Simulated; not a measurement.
# Gaps and forces of fluorite-type ZrO2, displaced supercell (96 atoms) up the ladder of functionals

What does exact exchange change in fluorite-type ZrO2, displaced supercell (96 atoms)?

Program: an electronic-structure code. Level of theory: Kohn-Sham DFT, PBE, PAW (set soft_2), plane waves. Results are calculated unless marked as measured.

### Step 1. Set-up

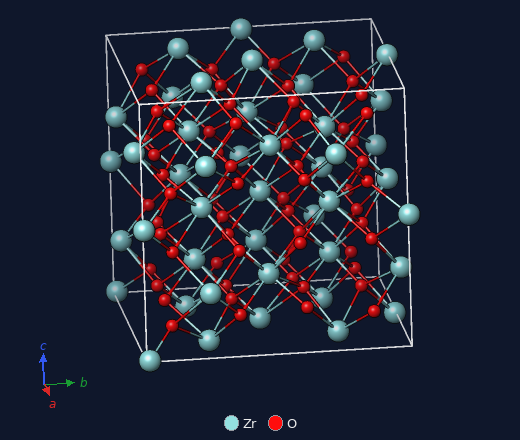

Start, viewed slightly off an axis; zirconium light teal, oxygen red. Some periodic images of atoms are drawn too.

The cell holds 96 atoms: 32 Zr and 64 O. Cell: a = 10.140 Å, b = 10.140 Å, c = 10.140 Å, α = 90.0°, β = 90.0°, γ = 90.0°. It derives from ZrO2 (fluorite-type), repeated 2×2×2. Fluorite-type ZrO2 (a = 5.07 Å), 2 x 2 x 2 conventional cells; every coordinate displaced by a Gaussian of 0.09 Å.

Before any run, some limits are plain. Sampling is at Γ alone, for a cell whose shortest periodic width is 10 Å.

### Step 2. Plane-wave single point

This run is the reference for what follows, at a cutoff of 420 eV.

File input.yaml:

```yaml
crystal:
  lattice:
    - [10.14, 0.0, 0.0]
    - [0.0, 10.14, 0.0]
    - [0.0, 0.0, 10.14]
  atoms:
    - { symbol: Zr, position: [0.00108, 0.01155, 0.00548] }
    - { symbol: O, position: [0.13218, 0.12372, 0.11893] }
    - { symbol: O, position: [0.38007, 0.37397, 0.37561] }
    - { symbol: Zr, position: [0.98575, 0.24968, 0.24693] }
    - { symbol: O, position: [0.10918, 0.36963, 0.36991] }
    - { symbol: O, position: [0.39033, 0.11862, 0.12613] }
    - { symbol: Zr, position: [0.23213, 0.00631, 0.26489] }
    - { symbol: O, position: [0.37596, 0.12697, 0.36677] }
    - { symbol: O, position: [0.13065, 0.37559, 0.12799] }
    - { symbol: Zr, position: [0.25489, 0.24047, 0.00208] }
    - { symbol: O, position: [0.37568, 0.37839, 0.10582] }
    - { symbol: O, position: [0.12477, 0.12594, 0.36726] }
    - { symbol: Zr, position: [0.00264, 0.00345, 0.51128] }
    - { symbol: O, position: [0.10549, 0.1234, 0.61346] }
    - { symbol: O, position: [0.37949, 0.38257, 0.88356] }
    - { symbol: Zr, position: [0.9963, 0.24402, 0.74312] }
    - { symbol: O, position: [0.12995, 0.37939, 0.87818] }
    - { symbol: O, position: [0.39155, 0.12199, 0.63368] }
    - { symbol: Zr, position: [0.24683, 0.9998, 0.74948] }
    - { symbol: O, position: [0.38569, 0.1211, 0.88277] }
    - { symbol: O, position: [0.12494, 0.36319, 0.63623] }
    - { symbol: Zr, position: [0.22687, 0.23696, 0.50547] }
    - { symbol: O, position: [0.39022, 0.36124, 0.62527] }
    - { symbol: O, position: [0.12952, 0.11552, 0.89449] }
    - { symbol: Zr, position: [0.01002, 0.50803, 0.99398] }
    - { symbol: O, position: [0.13165, 0.62865, 0.12528] }
    - { symbol: O, position: [0.37273, 0.88096, 0.36968] }
    - { symbol: Zr, position: [0.00626, 0.76179, 0.25565] }
    - { symbol: O, position: [0.11191, 0.87917, 0.37384] }
    - { symbol: O, position: [0.37779, 0.62949, 0.11973] }
    - { symbol: Zr, position: [0.2521, 0.51121, 0.23987] }
    - { symbol: O, position: [0.36568, 0.6233, 0.37722] }
    - { symbol: O, position: [0.11851, 0.8832, 0.13574] }
    - { symbol: Zr, position: [0.247, 0.75434, 0.99835] }
    - { symbol: O, position: [0.36365, 0.86728, 0.1401] }
    - { symbol: O, position: [0.1234, 0.63489, 0.36157] }
    - { symbol: Zr, position: [0.0055, 0.49017, 0.50171] }
    - { symbol: O, position: [0.12539, 0.63503, 0.63378] }
    - { symbol: O, position: [0.37849, 0.87912, 0.86793] }
    - { symbol: Zr, position: [0.99865, 0.73601, 0.76109] }
    - { symbol: O, position: [0.11955, 0.8779, 0.89329] }
    - { symbol: O, position: [0.37701, 0.62251, 0.64142] }
    - { symbol: Zr, position: [0.24545, 0.49302, 0.73715] }
    - { symbol: O, position: [0.38423, 0.6352, 0.86666] }
    - { symbol: O, position: [0.12845, 0.86905, 0.6176] }
    - { symbol: Zr, position: [0.24631, 0.76831, 0.50589] }
    - { symbol: O, position: [0.36792, 0.87375, 0.63092] }
    - { symbol: O, position: [0.10589, 0.6167, 0.8789] }
    - { symbol: Zr, position: [0.50657, 0.99583, 0.99751] }
    - { symbol: O, position: [0.63573, 0.11638, 0.13591] }
    - { symbol: O, position: [0.8739, 0.37521, 0.37468] }
    - { symbol: Zr, position: [0.50417, 0.24927, 0.25109] }
    - { symbol: O, position: [0.61997, 0.36346, 0.37164] }
    - { symbol: O, position: [0.8618, 0.11517, 0.09741] }
    - { symbol: Zr, position: [0.74817, 0.99595, 0.23869] }
    - { symbol: O, position: [0.87954, 0.12362, 0.38655] }
    - { symbol: O, position: [0.61511, 0.37097, 0.12009] }
    - { symbol: Zr, position: [0.73872, 0.26717, 0.99807] }
    - { symbol: O, position: [0.88515, 0.37128, 0.12989] }
    - { symbol: O, position: [0.63016, 0.10894, 0.39174] }
    - { symbol: Zr, position: [0.50298, 0.9843, 0.51737] }
    - { symbol: O, position: [0.62689, 0.12502, 0.61897] }
    - { symbol: O, position: [0.89272, 0.37453, 0.87438] }
    - { symbol: Zr, position: [0.50157, 0.24309, 0.74802] }
    - { symbol: O, position: [0.61406, 0.38704, 0.87368] }
    - { symbol: O, position: [0.88502, 0.12146, 0.61592] }
    - { symbol: Zr, position: [0.75683, 0.0046, 0.74762] }
    - { symbol: O, position: [0.86534, 0.12655, 0.87348] }
    - { symbol: O, position: [0.63314, 0.38167, 0.63813] }
    - { symbol: Zr, position: [0.74761, 0.25244, 0.51679] }
    - { symbol: O, position: [0.85812, 0.3789, 0.63162] }
    - { symbol: O, position: [0.62718, 0.10944, 0.86618] }
    - { symbol: Zr, position: [0.48488, 0.49072, 0.00215] }
    - { symbol: O, position: [0.61751, 0.64255, 0.14843] }
    - { symbol: O, position: [0.86645, 0.8757, 0.38836] }
    - { symbol: Zr, position: [0.50357, 0.75798, 0.24647] }
    - { symbol: O, position: [0.61349, 0.87054, 0.38167] }
    - { symbol: O, position: [0.88581, 0.6231, 0.14349] }
    [... 12 atom lines left out ...]
    - { symbol: Zr, position: [0.75284, 0.51639, 0.74308] }
    - { symbol: O, position: [0.86311, 0.64255, 0.88025] }
    - { symbol: O, position: [0.62905, 0.87845, 0.62334] }
    - { symbol: Zr, position: [0.75429, 0.7335, 0.51243] }
    - { symbol: O, position: [0.87744, 0.86482, 0.61443] }
    - { symbol: O, position: [0.61146, 0.6274, 0.86638] }
kpoints:
  mp_grid: { grid: [1, 1, 1] }
hamiltonian:
  xc: pbe
scf:
  occupations: { method: fixed }
output:
  forces: true
  stress: true
  populations: true
  dos:
    method: { smearing: { sigma: 0.08 } }
    de: 0.1
    projected: { site_lists: { O: [O], Zr: [Zr] } }
  eigenvalues: true
  write_density: true
  write_potential: true
  volumetric_format: npy
```

The run is started by

```
$ dft run input.yaml --threads 4 --pin off --max-ram 8192MiB --backend cpu --events-out ev --progress --plain --runs-dir out
```

Numbers of over 12 decimals in the logs are rounded to 6 here.

Output:

```text
Engine: dft, aarch64-unknown-linux-gnu
Pseudopotentials: kind: paw
Pseudopotential: Zr, paw, valence charge 12, recommended cutoff 420 eV (normal), Zr.paw
Pseudopotential: O, paw, valence charge 6, recommended cutoff 420 eV (normal), O.paw
Functional definition: PBE
  parameter kappa = 0.804
  parameter beta = 0.066725
  exchange = pbe_x(kappa = kappa, mu = beta*pi^2/3)
  correlation = pbe_c(beta = beta)
Crystal: 96 atoms, lattice volume = 1042.591 Å³
Basis set: ecut = 420 eV, 20341 PW (Γ), exchange–correlation on 144×144×144 points (8 copies of the dense FFT grid, shifted against one another)
Bands: 480, of which v1, the nominal top of the filled ones, is band 384 counted from 1 (383 counted from 0)
Symmetry: 1 space group operations
Space group: P1 (ITA 1), of the structure as read, at distance tolerance 1.0e-4 Å
k-points: 1
Non-local potential: Zr, projectors of the file, l = 0: 3, l = 1: 2, l = 2: 2, l = 3: 2
Non-local potential: O, projectors of the file, l = 0: 2, l = 1: 2, l = 2: 1
PAW form: soft (Blöchl's): semilocal exchange-correlation on the pseudo side does not see the compensation charge
PAW one-centre angular grid: Zr, 590 points (default); XC on 64 Gauss nodes
PAW one-centre angular grid: O, 110 points (default); XC on 64 Gauss nodes
Initial density: superposition of atomic densities (neutral atoms: chi_scale 0, normalization atom), corrected by the library's trained network
Initial wavefunctions: pseudopotential atomic-orbital guess
Functional: x = pbe(κ = 0.804, μ = 0.219515), c = pbe(β = 0.066725)
SCF iter   1: F=—  HF=-170340.615768 eV  |F-HF|=—  |Δ(HF+E_count)|=         —  Δρ=6.06e-3  dr2=5.07e-1  ethr=1.77e-3  ⟨swp⟩=5.0  Hψ=1568  notcnv=0  defer=92
preconditioner: auto → Resta (q_TF=auto, 2.593 Å⁻¹)  ε∞=4.4  [insulator: Δε(μ)=2.227 eV  Ē_g=16.629 eV  n_scr=304 (ndim 8)  ℏωp=30.5 eV  f_vac=0.021  ε∞_Penn≈4.4]
SCF iter   2: F=—  HF=-170340.520846 eV  |F-HF|=—  |Δ(HF+E_count)|=   9.49e-2  Δρ=2.66e-3  dr2=4.42e-2  ethr=6.60e-5  ⟨swp⟩=2.0  Hψ=758  notcnv=0  defer=94
SCF iter   3: F=—  HF=-170340.516972 eV  |F-HF|=—  |Δ(HF+E_count)|=   3.87e-3  Δρ=1.13e-3  dr2=1.14e-2  ethr=5.75e-6  ⟨swp⟩=2.0  Hψ=611  notcnv=0  defer=94
SCF iter   4: F=—  HF=-170340.518340 eV  |F-HF|=—  |Δ(HF+E_count)|=   1.37e-3  Δρ=5.35e-4  dr2=2.60e-3  ethr=1.49e-6  ⟨swp⟩=2.0  Hψ=585  notcnv=0  defer=94
SCF iter   5: F=—  HF=-170340.518371 eV  |F-HF|=—  |Δ(HF+E_count)|=   3.14e-5  Δρ=1.39e-4  dr2=2.10e-4  ethr=3.38e-7  ⟨swp⟩=2.0  Hψ=643  notcnv=0  defer=94
SCF iter   6: F=—  HF=-170340.518449 eV  |F-HF|=—  |Δ(HF+E_count)|=   7.83e-5  Δρ=4.28e-5  dr2=2.02e-5  ethr=2.73e-8  ⟨swp⟩=2.0  Hψ=644  notcnv=0  defer=92
SCF iter   7: F=—  HF=-170340.521096 eV  |F-HF|=—  |Δ(HF+E_count)|=   2.65e-3  Δρ=3.09e-5  dr2=8.85e-6  ethr=2.63e-9  ⟨swp⟩=2.0  Hψ=739  notcnv=0  defer=92
SCF iter   8: F=—  HF=-170340.521097 eV  |F-HF|=—  |Δ(HF+E_count)|=   5.94e-7  Δρ=7.27e-6  dr2=4.38e-7  ethr=1.15e-9  ⟨swp⟩=2.0  Hψ=644  notcnv=0  defer=92
SCF iter   9: F=—  HF=-170340.521097 eV  |F-HF|=—  |Δ(HF+E_count)|=   6.25e-7  Δρ=3.98e-6  dr2=1.44e-7  ethr=1.30e-11  ⟨swp⟩=18.0  Hψ=3841  notcnv=0
SCF iter  10: F=-170340.521097 eV  HF=-170340.521097 eV  |F-HF|=1.05e-9  |Δ(HF+E_count)|=   8.53e-9  Δρ=1.49e-6  dr2=1.96e-8  ethr=1.30e-11  ⟨swp⟩=8.0  Hψ=2820  notcnv=0
SCF 1 converged in 10 iterations: F = -170340.521097 eV  dr2 = 1.96e-8
  greatest PAW one-centre occupation: 0.995 electrons in one spin orbital (limit 2), on the Zr atom at site 75 (counted from 0), in its partial waves of l = 0
SCF converged after 10 iterations
Free energy (F): -170340.521097 eV
Harris-Foulkes:  -170340.521097 eV  (|F-HF|=1.05e-9)
Internal energy: -170340.521097 eV  (E = F + TS)
E sigma→0 (E₀):  -170340.521097 eV
Fermi energy:    13.162658 eV
--- Per-component energies (eV) ---
  E_band       = -1798.720826
  E_kinetic    = 22121.119525
  E_local      = -37041.719357  (includes V_loc(G=0)·N_el)
  E_nonlocal   = 5491.426365
  E_hartree    = 12363.927812
  E_xc         = -10008.163742
  E_vxc        = -12285.301148  (∫ρ·V_xc dr)
  E_paw        = -104615.461418  (= ΣΔE_a)
  E_vpaw       = -4812.255784  (= ΣTr[D̂ρ^β])
  E_aug_tail   = 0.159947  (compensation charges beyond the density's cutoff)
  E_ewald      = -58651.810229
  E_smearing   = -0.000000  (= −TS)
  E_closure    = 0.000000  (closes the sum)
  Σ components = -170340.521097   (vs F -170340.521097, Δ=0.00e0)
--- Forces (eV/Å), atoms counted from 1 ---
  atom   1  Zr    -0.59451125    -2.19987451    -0.03919465
  atom   2  O     -0.95867228     0.78249404     1.80534091
  atom   3  O     -1.39565643     0.40859538    -0.56748150
  atom   4  Zr     0.72108422    -0.13386817     0.44463568
  atom   5  O      1.21332161     0.30256830     2.39241414
  atom   6  O     -1.08969088     0.94046660    -0.48568799
  atom   7  Zr     4.64460430    -1.76143630    -2.81090223
  atom   8  O     -1.40982041     0.27653669     1.82236252
  atom   9  O     -0.46906713    -0.07331400    -0.19457083
  atom  10  Zr     0.89245049     1.21632481     0.82928541
  atom  11  O     -1.48225825    -1.71196220     4.00877573
  atom  12  O     -1.07273278     1.06428747     2.21866334
  atom  13  Zr    -4.06225380    -4.57399883    -4.64315200
  atom  14  O      4.21263383     0.87085096     3.10345750
[...]
atom  95  O      0.69617939     1.11387164     2.36199279
  atom  96  O      2.62323686     0.61387056     0.25324294
  max |Σ_I F_I| component: 4.86e-5 eV/Å
--- Stress (GPa, compression-positive) ---
       14.388882       0.734179      -1.294280
        0.734179      14.683634       0.705525
       -1.294280       0.705525      14.711925
  P = ⅓ Tr σ = 14.5948 GPa (145.948 kbar)
--- Band table (eV) ---
  k-point 0: bands = ["-36.6142", "-36.5849", "-36.5614", "-36.4745", [... 464 levels ...], "18.6840", "18.7466", "18.8073", "18.8202", "18.8327", "18.8925", "18.9028", "18.9379", "19.0200", "19.0454", "19.0667", "19.0975"]
--- Löwdin populations: 96 sites ---
  site symbol       q [e]
     0     Zr     10.5810
     1      O      6.6654
     2      O      6.7239
[...]
95      O      6.7010
  spilling = 0.004450 (of n_electrons = 768.000000)
```

Elapsed: 34 s, on 4 threads of Arm Neoverse V1, shared host; peak memory 1.7 GiB.

Numbers from this run:

```yaml
free_energy: -170340.5211 eV
free_energy_per_atom: -1774.3804 eV/atom
scf_cycles: 10
pressure: 14.59 GPa
r_m_s_force_component: 1.954 eV/Å
longest_force: 7.68 eV/Å
fermi_energy: 13.16 eV
spacing_of_highest_filled_and_lowest_empty_level: 1.955 eV
spilling_of_the_projection: 0.00445
```

The r.m.s. force component of 2.0 eV/Å and the pressure of 15 GPa set the scale for the differences below.

(Part 1 of 4 ends here.)

[Logs are printed without paths, hosts, clocks, repeated set-up lines and the standing remarks that a program may print on its own settings, such as how far it seeks lower states.]

[Hosts, paths, dates, database ids (printed as entryN), source tags and the programs' standing remarks are cut or masked in the printed files.]
